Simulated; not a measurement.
# BH$_{7}$O$_{2}$Si$_{2}$ (SMILES [SiH3]OBO[SiH3]): what the fields show

```yaml
atoms:
  - { symbol: B, position_ang: [0.8427, 0.7348, 0.0760] }
  - { symbol: O, position_ang: [-0.3844, 0.2844, 0.4591] }
  - { symbol: O, position_ang: [1.5330, 0.0492, -0.8646] }
  - { symbol: Si, position_ang: [-1.5233, 0.8324, 1.5591] }
  - { symbol: Si, position_ang: [1.0522, -1.3546, -1.6620] }
  - { symbol: H, position_ang: [-1.0126, 2.0401, 2.2723] }
  - { symbol: H, position_ang: [-2.7707, 1.1663, 0.8170] }
  - { symbol: H, position_ang: [-1.7931, -0.2615, 2.5327] }
  - { symbol: H, position_ang: [1.3299, 1.7341, 0.5586] }
  - { symbol: H, position_ang: [-0.1994, -1.1129, -2.4357] }
  - { symbol: H, position_ang: [2.1598, -1.7045, -2.5919] }
  - { symbol: H, position_ang: [0.8428, -2.4629, -0.6866] }
```

Geometry: PBE0-D4/def2-SVP.

These are results of isolated molecule in a Gaussian basis; Kohn-Sham density functional theory, functional PBE0, not measurements.

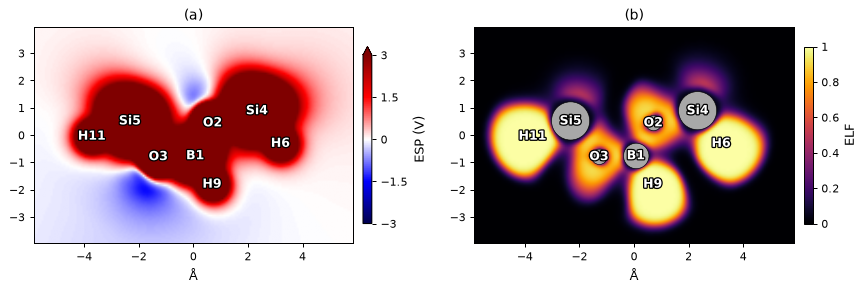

Figure 1. (a) electrostatic potential; (b) ELF on the plane of atoms O2, B1 and O3. Grey discs cover the atomic cores in the ELF map.

> What does the map show?

- The plane passes through B, O, Si and H nuclei.
- B–O (1.35 Å): the ELF peaks at about 0.90 between the atoms: a short, strongly polar bond.
- Si–O (1.68 Å): the ELF peaks at about 0.90 between the atoms (a shared but strongly polarised pair).
- B–H (1.21 Å): the ELF climbs to about 1 towards the hydrogen, as it does in any bond to H; an ordinary covalent bond to hydrogen.
- Si–H (1.49 Å): the ELF climbs to about 1 towards the hydrogen.
- The ELF also peaks beside O3 and O2, away from the bonds: lone-pair regions.
- In this plane, outside the dense part of the molecule, the potential is most negative (−1.5 V) near O3.

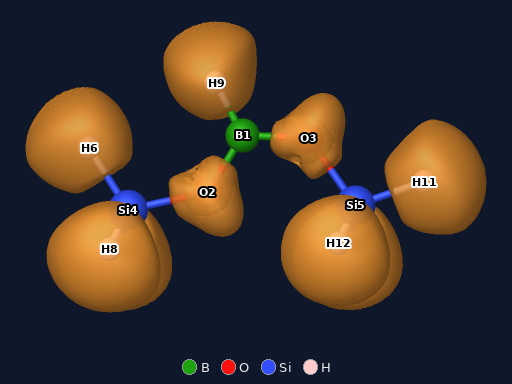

Figure 2. Isosurface of the ELF at 0.8 (orange), seen across its widest extent. Core shells and regions of very low density are left out.

> Describe the localisation domains.

The ELF exceeds this value in seven regions around hydrogen nuclei and two regions on O in which the atom's valence shell and bonds are merged.

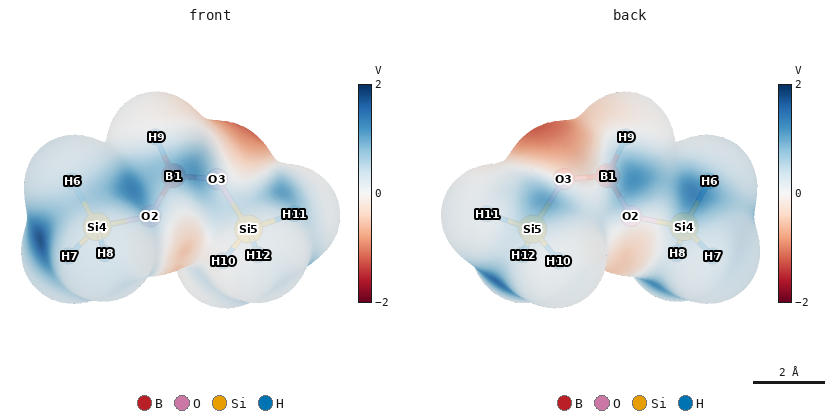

Figure 3. The molecular electrostatic potential painted on the density surface at 0.002 e/bohr³, seen from the front and from behind; the colour scale runs from red (negative) to blue (positive).

> Which sites attract a positive test charge, and which a negative one?

A positive charge is drawn to the negative regions and a negative charge to the positive ones. The most negative region (about −1.1 V, or −25 kcal/mol for a unit charge) lies over O3, the most positive (about +1.6 V, or +37 kcal/mol for a unit charge) over Si4 and Si5. O3 is a likely acceptor of a hydrogen bond.

Time and hardware: the run behind this (12 atoms in its input) took 6 s of wall time on 2 threads of Intel Xeon Platinum 8375C (Ice Lake). Command: `dft run input.yaml --threads 2 --pin off --max-ram 5220MiB --events-out events.jsonl --progress --plain --runs-dir runs`. The host was shared with other jobs. The program was a development build.
